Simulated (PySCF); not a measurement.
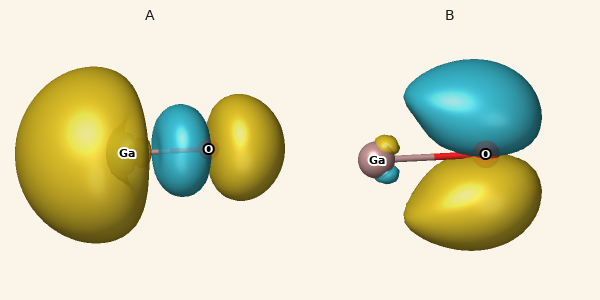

*GaO (charge −1). Two frontier orbitals, each drawn at the value that holds 80 % of its norm (yellow and cyan are the two phases), in no order; of a degenerate pair one member is drawn.*

These are results of PBE0/aug-cc-pVDZ(-PP), non-relativistic Hamiltonian with scalar-relativistic core potentials where named, at a bond length of 1.731 Å (PySCF 2.14.0), not measurements.

> Label each orbital by symmetry, say whether it is occupied, and order them by energy.

Orbital B: π, occupied, −1.23 eV; mainly on O (85 %).
Orbital A: σ, occupied, −0.60 eV; shared between the atoms (Ga 60 %, O 40 %).
